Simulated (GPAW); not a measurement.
## Cl/Rh(111): work function by functional and basis

Wanted: work functions and dipole of Cl/Rh(111), with the cost of each level.

Calculated with GPAW 26.7.0; GPAW, PAW setups; slab in vacuum, relaxation, in the first sound run; inputs show where later runs differ.

**1. Starting point**

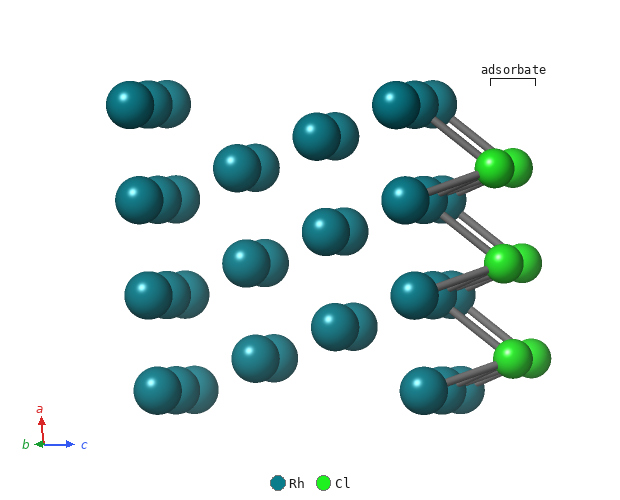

The starting structure, seen from the side, with the c axis across the page (rhodium blue, chlorine green). 3×2×1 cells are drawn. Bonds to atoms that aren't drawn are left out. Some periodic images of atoms are drawn too.

The cell holds 5 atoms: 4 Rh and 1 Cl. Cell: a = 2.687 Å, b = 2.687 Å, c = 22.559 Å, α = 90.0°, β = 90.0°, γ = 60.0°. Vacuum lies along c.

As a file:

```
Rh Cl
1.0
     2.68701    0.00000    0.00000
     1.34350    2.32702    0.00000
     0.00000    0.00000   22.55904
Rh Cl
4 1
Direct
  0.00000 0.00000 0.31030
  0.33333 0.33333 0.40755
  0.66667 0.66667 0.50480
  0.00000 0.00000 0.60206
  0.33333 0.33333 0.68970
```

**2. Relaxation**

Forces are removed first; all later runs use this geometry. The lowest 2 atoms are held at bulk positions and keep their forces.

Contents of run.py:

```python
import json
import numpy as np
from ase import Atoms
from ase.constraints import FixAtoms
from ase.optimize import BFGS
from gpaw import GPAW, PW

slab = Atoms(
    ['Rh', 'Rh', 'Rh', 'Rh', 'Cl'],
    positions=[
        [0.00000, 0.00000, 7.00000],
        [1.34350, 0.77567, 9.19393],
        [2.68701, 1.55134, 11.38786],
        [0.00000, 0.00000, 13.58179],
        [1.34350, 0.77567, 15.55904]],
    cell=[[2.68701, 0.0, 0.0], [1.3435, 2.32702, 0.0], [0.0, 0.0, 22.55904]],
    pbc=[True, True, False])

slab.calc = GPAW(mode=PW(400), xc='PBE', kpts={'size': (13, 13, 1), 'gamma': True},
                 occupations={'name': 'fermi-dirac', 'width': 0.1}, nbands='160%',
                 convergence={'density': 1e-05}, maxiter=200,
                 poissonsolver={'dipolelayer': 'xy'},
                 symmetry={'tolerance': 1e-3, 'extra_ids': [1, 1, 0, 0, 0]}, txt='slab.txt')
result = {}
slab.set_constraint(FixAtoms([0, 1]))
path = []
opt = BFGS(slab, maxstep=0.2)
opt.attach(lambda: path.append((slab.get_potential_energy(), slab.positions.tolist(), slab.get_forces().tolist())))
result['relaxed'] = bool(opt.run(fmax=0.03, steps=40))
result['path'] = path
energy = slab.get_potential_energy()
fermi = slab.calc.get_fermi_level()
v = slab.calc.get_electrostatic_potential().mean((0, 1)) - fermi
n = slab.calc.get_pseudo_density().mean((0, 1))
L = slab.cell[2, 2]
z = np.arange(len(v)) * L / len(v)
low, high = slab.positions[:, 2].min(), slab.positions[:, 2].max()
below, above = np.interp([low - 4.8, high + 4.8], z, v)
slopes = [np.interp(x, z, np.gradient(v, z)) for x in (low - 4.8, high + 4.8)]
eps = np.array([[slab.calc.get_eigenvalues(k, s) for k in range(len(slab.calc.get_ibz_k_points()))]
                for s in range(slab.calc.get_number_of_spins())]) - fermi
top, bottom = eps[eps < 0].max(), eps[eps > 0].min()
dipole = slab.get_dipole_moment()[2]
print(f'energy {energy:.4f} eV, Fermi level {fermi:.4f} eV, dipole {dipole:.5f} e A')
print(f'potential 4.8 A off the faces, from the Fermi level: lower {below:.4f} eV, upper {above:.4f} eV')
print(f'slope of the potential there: lower {slopes[0]:.5f}, upper {slopes[1]:.5f} eV/A')
print(f'nearest levels on the mesh: {top:.4f} and {bottom:.4f} eV')
print('magnetic moment', round(slab.get_magnetic_moment(), 3))
result.update(energy=energy, fermi=fermi, dipole=dipole, below=below, above=above, slopes=slopes, edges=[top, bottom],
              z=z.tolist(), v=v.tolist(), n=n.tolist(), positions=slab.positions.tolist(),
              forces=slab.get_forces(apply_constraint=False).tolist(), moments=slab.get_magnetic_moments().tolist())
json.dump(result, open('result.json', 'w'))
```

Started as:

```console
> OMP_NUM_THREADS=1 OPENBLAS_NUM_THREADS=1 python run.py
```

Log:

```text
Step          Energy          fmax
BFGS:    0      -29.051953        0.721592
BFGS:    1      -29.062996        0.619730
BFGS:    2      -29.087164        0.277659
BFGS:    3      -29.090550        0.235386
BFGS:    4      -29.095816        0.290373
BFGS:    5      -29.098746        0.241899
BFGS:    6      -29.100590        0.168880
BFGS:    7      -29.102321        0.244582
BFGS:    8      -29.104518        0.272173
BFGS:    9      -29.106889        0.226033
BFGS:   10      -29.108921        0.118087
BFGS:   11      -29.109713        0.043904
BFGS:   12      -29.109826        0.007364
energy -28.9944 eV, Fermi level 2.8865 eV, dipole -0.00168 e A
potential 4.8 A off the faces, from the Fermi level: lower 5.1316 eV, upper 5.1781 eV
slope of the potential there: lower -0.00034, upper 0.00032 eV/A
nearest levels on the mesh: -0.0468 and 0.0072 eV
magnetic moment 0.0
```

Run time: 22 min. Hardware: 1 thread of Arm Neoverse V2, shared host; peak memory 0.22 GiB.

This run has no spin polarisation, although Rh can carry a moment.

Step by step:

```csv
step,energy less that of the first step (eV),largest force (eV/Å)
1,0.0000,0.7216
2,-0.0112,0.6197
3,-0.0363,0.2777
4,-0.0401,0.2354
5,-0.0461,0.2904
6,-0.0495,0.2419
7,-0.0515,0.1689
8,-0.0532,0.2446
9,-0.0550,0.2722
10,-0.0568,0.2260
11,-0.0583,0.1181
12,-0.0588,0.0439
13,-0.0589,0.0074
```

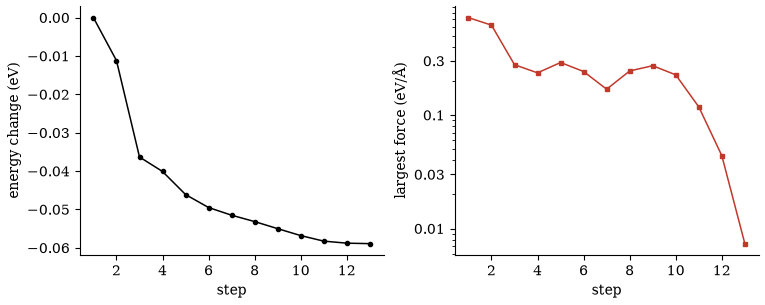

Energy and largest force along the relaxation.

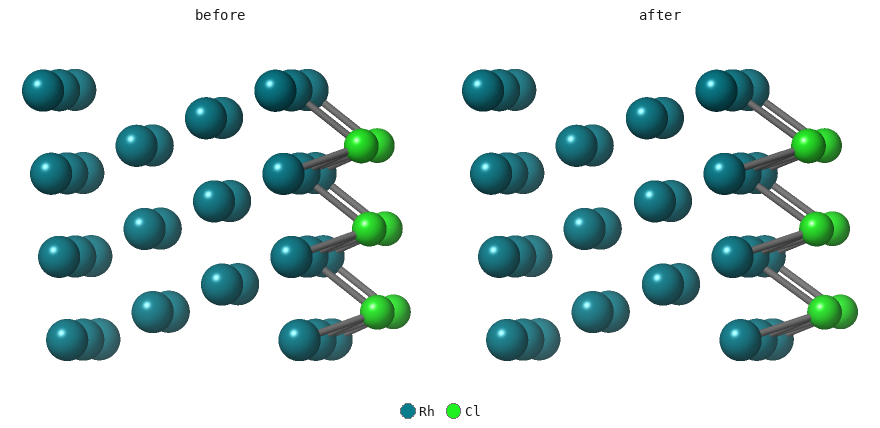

Before and after, at one scale. Bonds to atoms that aren't drawn are left out.

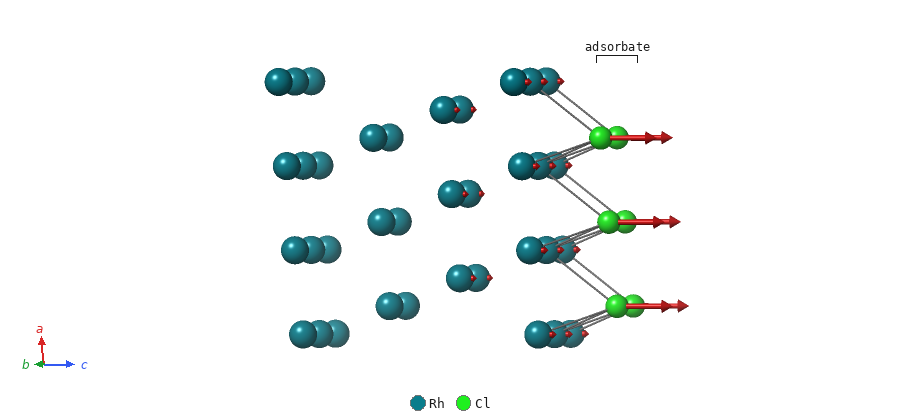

Displacements in the relaxation, exaggerated; the longest in the cell stands for 0.20 Å. Bonds to atoms that aren't drawn are left out. 3×2×1 cells are drawn. Some periodic images of atoms are drawn too.

The atoms that moved most (Å):

```
atom     dx     dy     dz  length
 Cl5  0.000  0.000  0.204   0.204
 Rh4  0.000  0.000  0.031   0.031
 Rh3  0.000  0.000  0.025   0.025
```

The relaxed structure:

```cif
data_structure
_symmetry_space_group_name_H-M 'P 1'
_symmetry_Int_Tables_number 1
_cell_length_a 2.6870
_cell_length_b 2.6870
_cell_length_c 22.5590
_cell_angle_alpha 90.000
_cell_angle_beta 90.000
_cell_angle_gamma 60.000
_cell_volume 141.05
loop_
_atom_site_label
_atom_site_type_symbol
_atom_site_fract_x
_atom_site_fract_y
_atom_site_fract_z
_atom_site_occupancy
Rh1 Rh 0.00000 0.00000 0.31030 1
Rh2 Rh 0.33333 0.33333 0.40755 1
Rh3 Rh 0.66667 0.66667 0.50592 1
Rh4 Rh 0.00000 0.00000 0.60342 1
Cl5 Cl 0.33333 0.33333 0.69876 1
```

Numbers from this step:

| Item | Value |
| --- | --- |
| dipole along the normal | -0.001679 e·Å |
| levels nearest the Fermi level on the mesh | -0.04684, 0.007249 eV from the Fermi level |
| upper work function | 5.178 eV |
| lower work function | 5.132 eV |

The electrostatic potential energy of an electron (without an applied field's), less the Fermi level, planar mean oscillates, so the rows of the table below give means over windows of 2.26 Å about each position, cut where the curve ends. Its maxima inside the range that stand out by 2 % of the span (Å: eV): 8.1: -0.653, 10.3: -0.637, 12.6: -0.782, 14.8: -0.261. Its minima: 7.0: -25.8, 9.2: -26.1, 11.4: -26.2, 13.6: -26.1, 15.8: -27.7.

Electrostatic potential energy of an electron (without an applied field's), less the Fermi level, planar mean against z; means over each step:

| z (Å) | electrostatic potential energy of an electron (without an applied field's), less the Fermi level, planar mean (eV) |
| --- | --- |
| 1.13 | 5.13 |
| 3.39 | 5.12 |
| 5.65 | -0.411 |
| 7.91 | -12.0 |
| 10.17 | -12.0 |
| 12.43 | -12.1 |
| 14.69 | -11.9 |
| 16.95 | -0.941 |
| 19.21 | 5.17 |
| 21.47 | 5.18 |

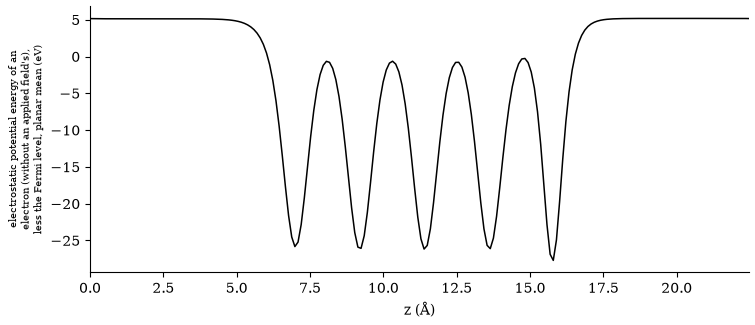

Electrostatic potential energy of an electron (without an applied field's), less the Fermi level, planar mean, plotted against z.

The pseudo valence density, planar mean oscillates, so the rows of the table below give means over windows of 2.15 Å about each position, cut where the curve ends. Its maxima inside the range that stand out by 2 % of the span (Å: e/Å³): 7.1: 2.48, 9.2: 2.57, 11.4: 2.60, 13.5: 2.52, 15.5: 0.738. Its minima: 8.2: 0.327, 10.3: 0.311, 12.5: 0.321, 14.6: 0.283.

The pseudo valence density, planar mean by z; means over each step:

```csv
z (Å),"pseudo valence density, planar mean (e/Å³)"
1.07,0
3.22,3.4e-4
5.37,0.119
7.52,1.10
9.67,1.10
11.82,1.10
13.97,1.09
16.12,0.471
18.27,0.00466
20.42,3.9e-6
```

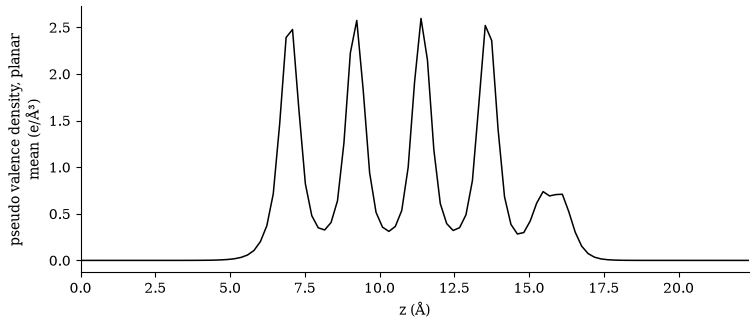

Pseudo valence density, planar mean against z.

The relaxation lowered the energy of the cell by 0.0589 eV (energies extrapolated to zero smearing; the optimiser's log prints free energies). The largest force left on a free atom is 0.0074 eV/Å.

**3. Plane waves, PBE**

The work function is the vacuum plateau of the electrostatic potential less the Fermi level; a dipole layer lets the two faces have plateaus of their own.

This step: GPAW, PAW setups; slab in vacuum (GPAW 26.7.0).

run.py, as its differences from that of step 2:

```diff
@@ -3,4 +3,2 @@
 from ase import Atoms
-from ase.constraints import FixAtoms
-from ase.optimize import BFGS
 from gpaw import GPAW, PW
@@ -12,5 +10,5 @@
         [1.34350, 0.77567, 9.19393],
-        [2.68701, 1.55134, 11.38786],
-        [0.00000, 0.00000, 13.58179],
-        [1.34350, 0.77567, 15.55904]],
+        [2.68701, 1.55134, 11.41296],
+        [0.00000, -0.00000, 13.61252],
+        [1.34350, 0.77567, 15.76345]],
     cell=[[2.68701, 0.0, 0.0], [1.3435, 2.32702, 0.0], [0.0, 0.0, 22.55904]],
@@ -22,10 +20,4 @@
                  poissonsolver={'dipolelayer': 'xy'},
-                 symmetry={'tolerance': 1e-3, 'extra_ids': [1, 1, 0, 0, 0]}, txt='slab.txt')
+                 symmetry={'tolerance': 1e-3}, txt='slab.txt')
 result = {}
-slab.set_constraint(FixAtoms([0, 1]))
-path = []
-opt = BFGS(slab, maxstep=0.2)
-opt.attach(lambda: path.append((slab.get_potential_energy(), slab.positions.tolist(), slab.get_forces().tolist())))
-result['relaxed'] = bool(opt.run(fmax=0.03, steps=40))
-result['path'] = path
 energy = slab.get_potential_energy()
```

Log:

```text
energy -28.9944 eV, Fermi level 2.8864 eV, dipole -0.00165 e A
potential 4.8 A off the faces, from the Fermi level: lower 5.1314 eV, upper 5.1785 eV
slope of the potential there: lower -0.00035, upper 0.00038 eV/A
nearest levels on the mesh: -0.0469 and 0.0072 eV
magnetic moment 0.0
```

Wall time 1.7 min (1 thread); peak memory 0.21 GiB.

Numbers from this step:

```yaml
dipole_along_the_normal: -0.001653 e·Å
levels_nearest_the_fermi_level_on_the_mesh: -0.04688, 0.007212 eV from the Fermi level
upper_work_function: 5.179 eV
lower_work_function: 5.131 eV
```

The electrostatic potential energy of an electron (without an applied field's), less the Fermi level, planar mean oscillates, so the rows of the table below give means over windows of 2.26 Å about each position, cut where the curve ends. Its maxima inside the range that stand out by 2 % of the span (Å: eV): 8.1: -0.653, 10.3: -0.637, 12.6: -0.782, 14.8: -0.261. Its minima: 7.0: -25.8, 9.2: -26.1, 11.4: -26.2, 13.6: -26.1, 15.8: -27.7.

Electrostatic potential energy of an electron (without an applied field's), less the Fermi level, planar mean against z; means over each step:

```csv
z (Å),"electrostatic potential energy of an electron (without an applied field's), less the Fermi level, planar mean (eV)"
1.13,5.13
3.39,5.12
5.65,-0.411
7.91,-12.0
10.17,-12.0
12.43,-12.1
14.69,-11.9
16.95,-0.941
19.21,5.17
21.47,5.18
```

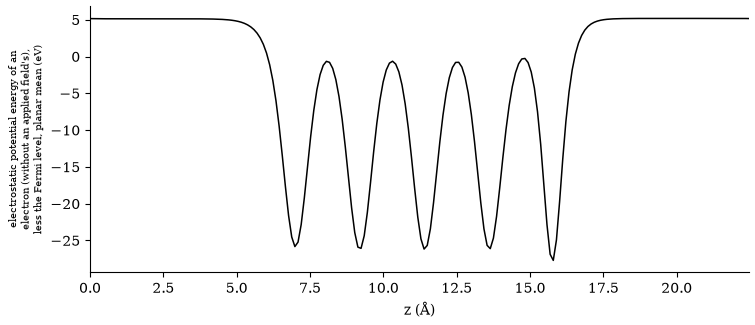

Electrostatic potential energy of an electron (without an applied field's), less the Fermi level, planar mean, plotted against z.

The pseudo valence density, planar mean oscillates, so the rows of the table below give means over windows of 2.15 Å about each position, cut where the curve ends. Its maxima inside the range that stand out by 2 % of the span (Å: e/Å³): 7.1: 2.48, 9.2: 2.57, 11.4: 2.60, 13.5: 2.52, 15.5: 0.738. Its minima: 8.2: 0.327, 10.3: 0.311, 12.5: 0.321, 14.6: 0.283.

The pseudo valence density, planar mean by z; means over each step:

```
z (Å)  pseudo valence density, planar mean (e/Å³)
 1.07                                           0
 3.22                                      3.4e-4
 5.37                                       0.119
 7.52                                        1.10
 9.67                                        1.10
11.82                                        1.10
13.97                                        1.09
16.12                                       0.471
18.27                                     0.00466
20.42                                      4.1e-6
```

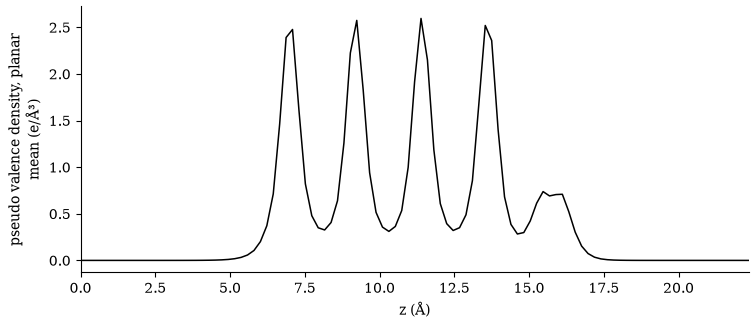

Pseudo valence density, planar mean against z.

The potential is flat to 3.8e-4 eV/Å where it is read, so the vacuum is wide enough.

**4. Self-consistent run: xc = "vdW-DF2"**

The same geometry under vdW-DF2, to see how far the functional moves the levels against the vacuum (the van der Waals functionals take revPBE setups).

run.py, as its differences from that of step 3:

```diff
@@ -16,3 +16,3 @@
 
-slab.calc = GPAW(mode=PW(400), xc='PBE', kpts={'size': (13, 13, 1), 'gamma': True},
+slab.calc = GPAW(mode=PW(400), xc='vdW-DF2', kpts={'size': (13, 13, 1), 'gamma': True},
                  occupations={'name': 'fermi-dirac', 'width': 0.1}, nbands='160%',
```

Log:

```text
energy -410.0300 eV, Fermi level 2.7441 eV, dipole -0.00786 e A
potential 4.8 A off the faces, from the Fermi level: lower 5.4282 eV, upper 5.6559 eV
slope of the potential there: lower -0.00176, upper 0.00070 eV/A
nearest levels on the mesh: -0.0442 and 0.0002 eV
magnetic moment 0.0
```

The job ended after 2.5 min (1 thread; peak memory 0.33 GiB).

This step gave:

```
dipole along the normal                    : -0.007858 e·Å
levels nearest the Fermi level on the mesh : -0.04418, 2.06e-4 eV from the Fermi level
upper work function                        : 5.656 eV
lower work function                        : 5.428 eV
```

The electrostatic potential energy of an electron (without an applied field's), less the Fermi level, planar mean oscillates, so the rows of the table below give means over windows of 2.26 Å about each position, cut where the curve ends. Its maxima inside the range that stand out by 2 % of the span (Å: eV): 8.1: -1.07, 10.3: -1.04, 12.6: -1.18, 14.8: -0.471. Its minima: 7.0: -25.8, 9.2: -26.0, 11.4: -26.1, 13.6: -26.0, 15.8: -27.5.

The electrostatic potential energy of an electron (without an applied field's), less the Fermi level, planar mean by z; means over each step:

| z (Å) | electrostatic potential energy of an electron (without an applied field's), less the Fermi level, planar mean (eV) |
| --- | --- |
| 1.13 | 5.44 |
| 3.39 | 5.41 |
| 5.65 | -0.321 |
| 7.91 | -12.2 |
| 10.17 | -12.1 |
| 12.43 | -12.3 |
| 14.69 | -11.9 |
| 16.95 | -0.591 |
| 19.21 | 5.65 |
| 21.47 | 5.65 |

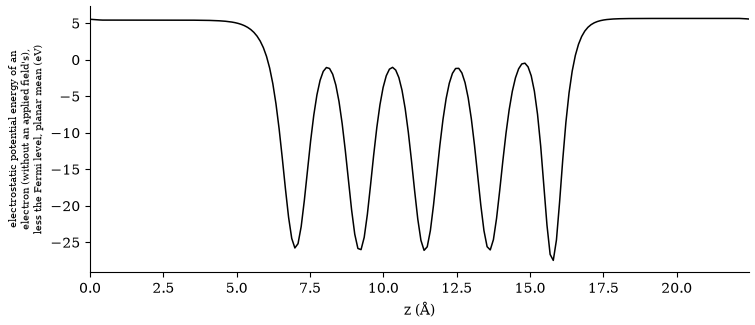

Electrostatic potential energy of an electron (without an applied field's), less the Fermi level, planar mean against z.

The pseudo valence density, planar mean oscillates, so the rows of the table below give means over windows of 2.15 Å about each position, cut where the curve ends. Its maxima inside the range that stand out by 2 % of the span (Å: e/Å³): 7.1: 2.49, 9.2: 2.59, 11.4: 2.61, 13.5: 2.53, 15.5: 0.745. Its minima: 8.2: 0.317, 10.3: 0.301, 12.5: 0.310, 14.6: 0.273.

The pseudo valence density, planar mean by z; means over each step:

```
z (Å)  pseudo valence density, planar mean (e/Å³)
 1.07                                      4.9e-6
 3.22                                      4.7e-4
 5.37                                       0.118
 7.52                                        1.10
 9.67                                        1.10
11.82                                        1.10
13.97                                        1.09
16.12                                       0.472
18.27                                     0.00508
20.42                                      8.5e-6
```

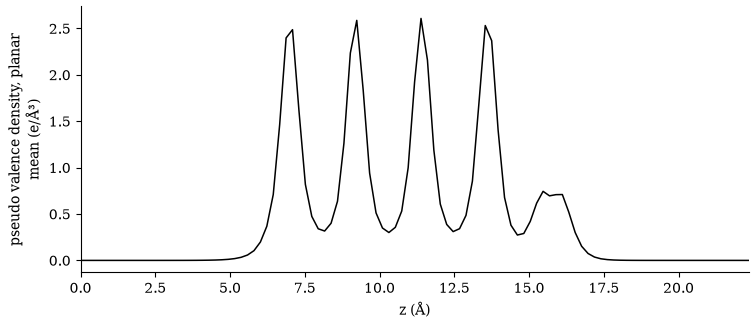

Pseudo valence density, planar mean, plotted against z.

Force by atom:

```csv
atom,x (eV/Å),y (eV/Å),z (eV/Å),size
Rh1,0.00,0.00,-1.11,1.11
Rh2,0.00,0.00,0.01,0.01
Rh3,0.00,0.00,-0.01,0.01
Rh4,0.00,0.00,0.15,0.15
Cl5,0.00,0.00,0.96,0.96
```

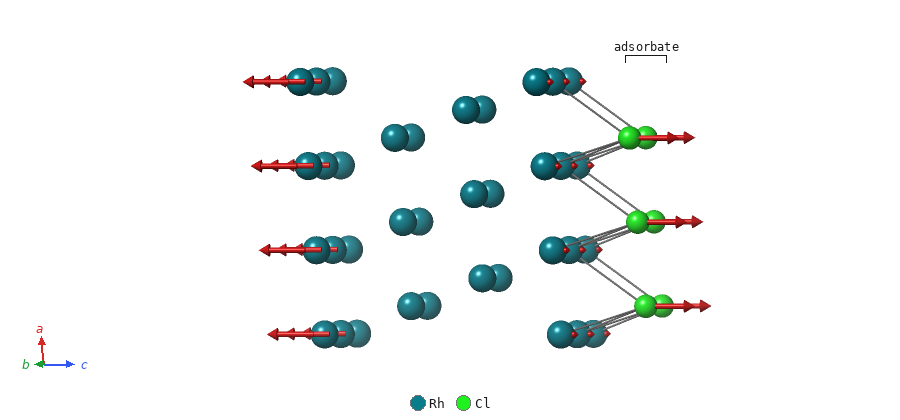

Force as arrows, the longest 1.11 eV/Å. Bonds to atoms that aren't drawn are left out. 3×2×1 cells are drawn. Some periodic images of atoms are drawn too.

The upper face's work function is 5.656 eV, against 5.179 eV in the first plane-wave PBE run at this geometry.

[end of part 1 of 2]

[Logs are printed without paths, hosts, clocks, repeated set-up lines and the standing remarks that a program may print on its own settings, such as how far it seeks lower states.]

[Hosts, paths, dates, database ids (printed as entryN), source tags and the programs' standing remarks are cut or masked in the printed files.]
